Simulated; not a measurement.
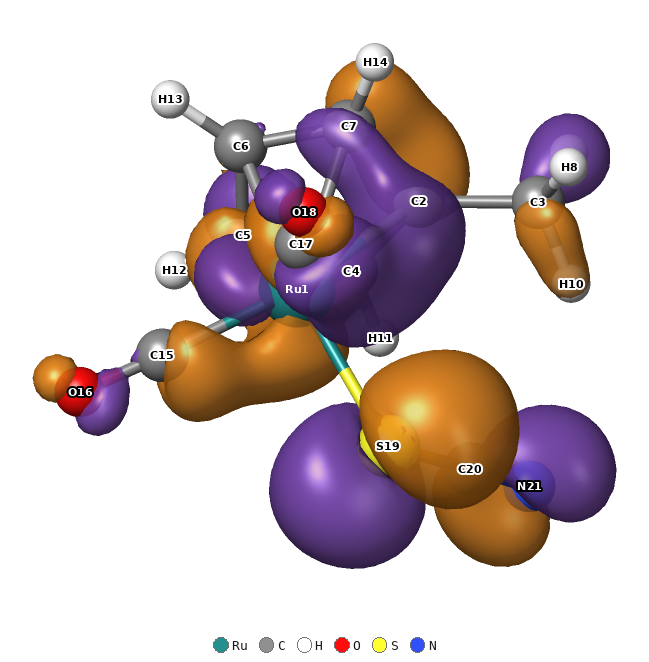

C₉H₇NO₂RuS (charge +1, doublet). One frontier orbital at ±0.08 Å⁻³ᐟ² (orange and purple are the two phases), seen at a tilt.

Geometry: r2SCAN-D4/def2-SVP; core potentials replace the inner electrons of Ru.

Method: UKS PBE0-D4/def2-SVP.

The calculation's input:

```
crystal:
  periodic: [false, false, false]
  atoms:
    - {symbol: Ru, position_ang: [0.562178, 0.480491, -0.809138]}
    - {symbol: C, position_ang: [-0.775319, -0.213954, 0.949279]}
    - {symbol: C, position_ang: [-2.057520, -0.963988, 0.912068]}
    - {symbol: C, position_ang: [0.550874, -0.774174, 1.083764]}
    - {symbol: C, position_ang: [1.486304, 0.288514, 1.230722]}
    - {symbol: C, position_ang: [0.770397, 1.533619, 1.135785]}
    - {symbol: C, position_ang: [-0.615882, 1.213697, 0.961246]}
    - {symbol: H, position_ang: [-2.853244, -0.392742, 0.414958]}
    - {symbol: H, position_ang: [-2.380669, -1.150319, 1.951665]}
    - {symbol: H, position_ang: [-1.946280, -1.949025, 0.436862]}
    - {symbol: H, position_ang: [0.783149, -1.841753, 1.096316]}
    - {symbol: H, position_ang: [2.561687, 0.177415, 1.384086]}
    - {symbol: H, position_ang: [1.194100, 2.533713, 1.237347]}
    - {symbol: H, position_ang: [-1.429792, 1.937375, 0.876451]}
    - {symbol: C, position_ang: [2.238769, 0.941628, -1.584171]}
    - {symbol: O, position_ang: [3.258466, 1.239875, -1.998683]}
    - {symbol: C, position_ang: [-0.275556, 1.743476, -1.957683]}
    - {symbol: O, position_ang: [-0.796480, 2.534583, -2.593692]}
    - {symbol: S, position_ang: [0.236129, -1.212278, -2.375472]}
    - {symbol: C, position_ang: [-0.122650, -2.577633, -1.478630]}
    - {symbol: N, position_ang: [-0.388662, -3.548540, -0.873079]}
basis:
  gaussian: {orbitals: def2-SVP, initial_orbitals: start.molden}
total_charge: 1
magnetization: {spin_polarized: true, initial_magnetization: 1}
hamiltonian: {xc: pbe0, dispersion: d4}
scf: {omitted_lower_state_checks: [starts]}
output: {orbitals: {seedname: orbitals}}
```

Run with:

```sh
dft run in.yaml --threads 4 --pin off --events-out ev --progress --plain --max-ram 6963MiB
```

Q: Which orbital is it: HOMO (α) or LUMO (α)?

A: The HOMO (α), at −11.55 eV. It lies mainly on Ru1 (about 30 %), S19 (about 30 %) and N21 (about 10 %).

Run time: the PBE0-D4/def2-SVP single point behind this (21 atoms in its input) took 22 s of wall time on 4 threads of Arm Neoverse V1. The host was shared, and the program was a development build.
